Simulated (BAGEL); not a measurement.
# C4H9N (cyclobutylamine) at 4 levels

Aim: a comparison of 4 runs (B3LYP/6-31G*, B3LYP/def2-SVP, PBE0/def2-SVP, RI-MP2/def2-SVP) of C4H9N (cyclobutylamine). 

The calculation is run with BAGEL 1.2.2.

## 1. The system as given

C4H9N: 14 atoms, total charge 0, spin state singlet. SMILES: `NC1CCC1`. The coordinates come from a PBE0-D4/def2-TZVP relaxation. This is one conformer, not always the lowest.

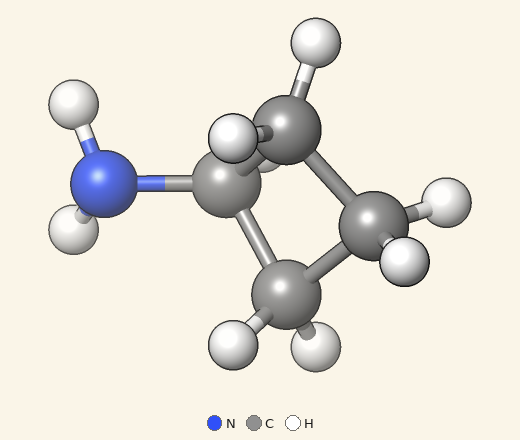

Viewed from a chosen angle; nitrogen blue, carbon grey, hydrogen white.

## 2. A single-point energy at B3LYP/6-31G(d) (density fitting with cc-pvqz-jkfit, spherical functions) (run 1)

input.json

```json
{ "bagel": [

{
  "title": "molecule",
  "basis": "6-31gs.json",
  "df_basis": "cc-pvqz-jkfit",
  "angstrom": "true",
  "geometry": [
    { "atom": "N", "xyz": [   -1.210760,    0.379800,    1.437880 ] },
    { "atom": "C", "xyz": [   -0.595880,   -0.218410,    0.273490 ] },
    { "atom": "C", "xyz": [    0.882920,   -0.619240,    0.398220 ] },
    { "atom": "C", "xyz": [    1.095800,   -0.094430,   -1.034250 ] },
    { "atom": "C", "xyz": [   -0.192190,    0.733180,   -0.864300 ] },
    { "atom": "H", "xyz": [   -2.139910,    0.717190,    1.212490 ] },
    { "atom": "H", "xyz": [   -1.323230,   -0.310580,    2.171820 ] },
    { "atom": "H", "xyz": [   -1.165090,   -1.062820,   -0.146330 ] },
    { "atom": "H", "xyz": [    1.120740,   -1.662550,    0.613560 ] },
    { "atom": "H", "xyz": [    1.373900,    0.023910,    1.132330 ] },
    { "atom": "H", "xyz": [    0.973650,   -0.885210,   -1.777340 ] },
    { "atom": "H", "xyz": [    2.020620,    0.442300,   -1.246860 ] },
    { "atom": "H", "xyz": [   -0.864700,    0.835020,   -1.717980 ] },
    { "atom": "H", "xyz": [    0.024130,    1.721840,   -0.452720 ] }
  ]
},
{ "title": "ks", "xc_func": "b3lyp" },
{ "title": "print", "file": "orbitals.molden", "orbitals": "true" }

]}
```

The basis set 6-31G* is read from a file made from the Basis Set Exchange's data (not shown).

The run is started by

```sh
$ BAGEL_NUM_THREADS=1 BAGEL input.json > input.out
```

Standard output:

```text
* using 1 threads per process

  ===============================================================
  ===============================================================

  *** Geometry ***

  { "atom" : "N", "xyz" : [     -2.288005,      0.717718,      2.717199 ] },
  { "atom" : "C", "xyz" : [     -1.126050,     -0.412735,      0.516821 ] },
  { "atom" : "C", "xyz" : [      1.668477,     -1.170194,      0.752527 ] },
  { "atom" : "C", "xyz" : [      2.070762,     -0.178447,     -1.954449 ] },
  { "atom" : "C", "xyz" : [     -0.363186,      1.385509,     -1.633290 ] },
  { "atom" : "H", "xyz" : [     -4.043844,      1.355293,      2.291274 ] },
[... 6 lines of this table left out ...]
  { "atom" : "H", "xyz" : [     -1.634046,      1.577959,     -3.246512 ] },
  { "atom" : "H", "xyz" : [      0.045599,      3.253806,     -0.855517 ] },

  Number of auxiliary basis functions:      989

  Since a DF basis is specified, we compute 2- and 3-index integrals:
    o Being stored without compression. Storage requirement is 0.061 GB

  Number of basis functions:       88
  Number of electrons      :       40

    * METHOD: MOLECULE                             1.06

  *** Kohn-Sham DFT ***

    * Removing 30462 points whose weight is below 1.00e-10
    * Grid points: 178222

  === Nuclear Repulsion ===
   186.3323086925

       - DIIS with orbital gradients will be used.

  === KS iteration (b3lyp / 6-31gs.json) ===
      0       -172.82617462          0.17059992           0.56
      1       -175.38375844          0.12476068           0.55
      2       -170.29594157          0.22758532           0.55
      3       -195.71419269          0.14220205           0.55
      4       -208.65810391          0.08627722           0.55
      5       -200.72764176          0.12096712           0.55
[... 13 lines of this table left out ...]
     19       -212.55371204          0.00000003           0.55
     20       -212.55371204          0.00000001           0.56
    * SCF iteration converged.

    * Permanent dipole moment:
           (    0.363238,     0.356440,     0.072617) a.u.

    * METHOD: KS                                  12.86

    * METHOD: PRINT                                0.01

  ===============================================================
```

Run time: 14 s. Hardware: 1 thread of Arm Neoverse V2, shared host; peak memory 0.72 GiB.

## 3. The energy at B3LYP/def2-SVP (density fitting with cc-pvqz-jkfit) (run 2)

input.json

```json
{ "bagel" : [

{
  "title" : "molecule",
  "basis" : "svp",
  "df_basis" : "cc-pvqz-jkfit",
  "angstrom" : "true",
  "geometry" : [
    { "atom" : "N", "xyz" : [      -1.210760,       0.379800,       1.437880 ] },
    { "atom" : "C", "xyz" : [      -0.595880,      -0.218410,       0.273490 ] },
    { "atom" : "C", "xyz" : [       0.882920,      -0.619240,       0.398220 ] },
    { "atom" : "C", "xyz" : [       1.095800,      -0.094430,      -1.034250 ] },
    { "atom" : "C", "xyz" : [      -0.192190,       0.733180,      -0.864300 ] },
    { "atom" : "H", "xyz" : [      -2.139910,       0.717190,       1.212490 ] },
    { "atom" : "H", "xyz" : [      -1.323230,      -0.310580,       2.171820 ] },
    { "atom" : "H", "xyz" : [      -1.165090,      -1.062820,      -0.146330 ] },
    { "atom" : "H", "xyz" : [       1.120740,      -1.662550,       0.613560 ] },
    { "atom" : "H", "xyz" : [       1.373900,       0.023910,       1.132330 ] },
    { "atom" : "H", "xyz" : [       0.973650,      -0.885210,      -1.777340 ] },
    { "atom" : "H", "xyz" : [       2.020620,       0.442300,      -1.246860 ] },
    { "atom" : "H", "xyz" : [      -0.864700,       0.835020,      -1.717980 ] },
    { "atom" : "H", "xyz" : [       0.024130,       1.721840,      -0.452720 ] }
  ]
},

{
  "title" : "ks",
  "xc_func" : "b3lyp"
},

{
  "title" : "print",
  "file" : "orbitals.molden",
  "orbitals" : "true"
}

]}
```

The run is started by

```sh
$ BAGEL_NUM_THREADS=1 BAGEL input.json > input.out
```

Standard output:

```text
* using 1 threads per process

  ===============================================================
  ===============================================================

  *** Geometry ***

  { "atom" : "N", "xyz" : [     -2.288005,      0.717718,      2.717199 ] },
  { "atom" : "C", "xyz" : [     -1.126050,     -0.412735,      0.516821 ] },
  { "atom" : "C", "xyz" : [      1.668477,     -1.170194,      0.752527 ] },
  { "atom" : "C", "xyz" : [      2.070762,     -0.178447,     -1.954449 ] },
  { "atom" : "C", "xyz" : [     -0.363186,      1.385509,     -1.633290 ] },
  { "atom" : "H", "xyz" : [     -4.043844,      1.355293,      2.291274 ] },
[... 6 lines of this table left out ...]
  { "atom" : "H", "xyz" : [     -1.634046,      1.577959,     -3.246512 ] },
  { "atom" : "H", "xyz" : [      0.045599,      3.253806,     -0.855517 ] },

  Number of auxiliary basis functions:      989

  Since a DF basis is specified, we compute 2- and 3-index integrals:
    o Being stored without compression. Storage requirement is 0.105 GB

  Number of basis functions:      115
  Number of electrons      :       40

    * METHOD: MOLECULE                             1.13

  *** Kohn-Sham DFT ***

    * Removing 30462 points whose weight is below 1.00e-10
    * Grid points: 178222

  === Nuclear Repulsion ===
   186.3323086925

       - DIIS with orbital gradients will be used.

  === KS iteration (b3lyp / svp) ===
      0       -172.77670490          0.13921773           0.75
      1       -173.15025100          0.12319649           0.73
      2       -171.06020855          0.18297186           0.73
      3       -205.03831530          0.08821171           0.73
      4       -201.75850619          0.10312185           0.73
      5       -211.14105867          0.04078063           0.73
[... 12 lines of this table left out ...]
     18       -212.40658984          0.00000001           0.73
     19       -212.40658984          0.00000000           0.73
    * SCF iteration converged.

    * Permanent dipole moment:
           (    0.372466,     0.332849,     0.039482) a.u.

    * METHOD: KS                                  15.99

    * METHOD: PRINT                                0.02

  ===============================================================
```

Run time: 17 s. Hardware: 1 thread of Arm Neoverse V2, shared host; peak memory 0.93 GiB.

Run 3 isn't shown in full; the table further down has it.

## 4. A single-point energy at RI-MP2/def2-SVP (density fitting with cc-pvqz-jkfit) (run 4)

mp2.json

```json
{ "bagel": [

{
  "title": "molecule",
  "basis": "svp",
  "df_basis": "cc-pvqz-jkfit",
  "angstrom": true,
  "geometry": [
    { "atom": "N", "xyz": [      -1.210760,       0.379800,       1.437880 ] },
    { "atom": "C", "xyz": [      -0.595880,      -0.218410,       0.273490 ] },
    { "atom": "C", "xyz": [       0.882920,      -0.619240,       0.398220 ] },
    { "atom": "C", "xyz": [       1.095800,      -0.094430,      -1.034250 ] },
    { "atom": "C", "xyz": [      -0.192190,       0.733180,      -0.864300 ] },
    { "atom": "H", "xyz": [      -2.139910,       0.717190,       1.212490 ] },
    { "atom": "H", "xyz": [      -1.323230,      -0.310580,       2.171820 ] },
    { "atom": "H", "xyz": [      -1.165090,      -1.062820,      -0.146330 ] },
    { "atom": "H", "xyz": [       1.120740,      -1.662550,       0.613560 ] },
    { "atom": "H", "xyz": [       1.373900,       0.023910,       1.132330 ] },
    { "atom": "H", "xyz": [       0.973650,      -0.885210,      -1.777340 ] },
    { "atom": "H", "xyz": [       2.020620,       0.442300,      -1.246860 ] },
    { "atom": "H", "xyz": [      -0.864700,       0.835020,      -1.717980 ] },
    { "atom": "H", "xyz": [       0.024130,       1.721840,      -0.452720 ] }
  ]
},

{ "title": "hf" },

{ "title": "mp2", "ncore": 5 }

]}
```

The run is started by

```sh
$ BAGEL_NUM_THREADS=1 BAGEL mp2.json > mp2.out
```

Standard output:

```text
* using 1 threads per process

  ===============================================================
  ===============================================================

  *** Geometry ***

  { "atom" : "N", "xyz" : [     -2.288005,      0.717718,      2.717199 ] },
  { "atom" : "C", "xyz" : [     -1.126050,     -0.412735,      0.516821 ] },
  { "atom" : "C", "xyz" : [      1.668477,     -1.170194,      0.752527 ] },
[... 10 lines of this table left out ...]
  { "atom" : "H", "xyz" : [      0.045599,      3.253806,     -0.855517 ] },

  Number of auxiliary basis functions:      989

  Since a DF basis is specified, we compute 2- and 3-index integrals:
    o Being stored without compression. Storage requirement is 0.105 GB

  Number of basis functions:      115
  Number of electrons      :       40

    * METHOD: MOLECULE                             1.13

  *** RHF ***

  === Nuclear Repulsion ===
   186.3323086925

      * DIIS with orbital gradients will be used.

  === RHF iteration (svp) ===
      0       -210.76086913          0.01460006           0.21
      1       -210.93048256          0.00733903           0.21
      2       -210.96896339          0.00138731           0.21
[... 9 lines of this table left out ...]
     12       -210.97101807          0.00000001           0.21
    * SCF iteration converged.

    * Permanent dipole moment:
           (    0.363296,     0.372994,     0.090347) a.u.

    * METHOD: HF                                   3.17

  *** RHF ***

  === Nuclear Repulsion ===
   186.3323086925

      * DIIS with orbital gradients will be used.

  === RHF iteration (svp) ===
      0       -210.97101807          0.00000000           0.21
    * SCF iteration converged.

    * Permanent dipole moment:
           (    0.363297,     0.372995,     0.090347) a.u.

  === DF-MP2 calculation ===

    * freezing 5 orbitals
    * 3-index integral transformation done
    * assembly done

      MP2 correlation energy:   -0.7346864474      0.20

      MP2 total energy:       -211.7057045187

    * METHOD: MP2                                  0.66

  ===============================================================
```

It took 5.4 s on 1 thread of Arm Neoverse V2, shared host; peak memory 0.29 GiB.

## 5. Overview of the runs

| run | level | frozen core orbitals | energy (Eh) | dipole moment (D) | HOMO energy (eV) | LUMO energy (eV) | wall time |
| --- | --- | --- | --- | --- | --- | --- | --- |
| 1 | B3LYP/6-31G* (density fitting with cc-pvqz-jkfit, spherical functions) | – | -212.553712 | 1.31 | -6.13 | 2.33 | 14 s |
| 2 | B3LYP/def2-SVP (density fitting with cc-pvqz-jkfit) | – | -212.406590 | 1.27 | -6.25 | 1.47 | 17 s |
| 3 | PBE0/def2-SVP (density fitting with cc-pvqz-jkfit) | – | -212.155259 | 1.29 | -6.52 | 1.83 | 17 s |
| 4 | RI-MP2/def2-SVP (density fitting with cc-pvqz-jkfit) | 5 | -211.705705 | – | – | – | 5.4 s |

## 6. Results

```
                                          quantity          value
                               run 4: total energy  -211.70570 Eh
run 4: correlation energy (5 core orbitals frozen)     -734.7 mEh
```

What this shows: Over runs 1, 2, 3 the dipole moment (its size) runs from 1.27 D (B3LYP/def2-SVP) to 1.31 D (B3LYP/6-31G*). Over runs 1, 2, 3 the HOMO–LUMO gap runs from 7.72 eV (B3LYP/def2-SVP) to 8.46 eV (B3LYP/6-31G*). Totals of different functionals can't be ranked against each other. All runs together took 54 s, the longest 17 s.
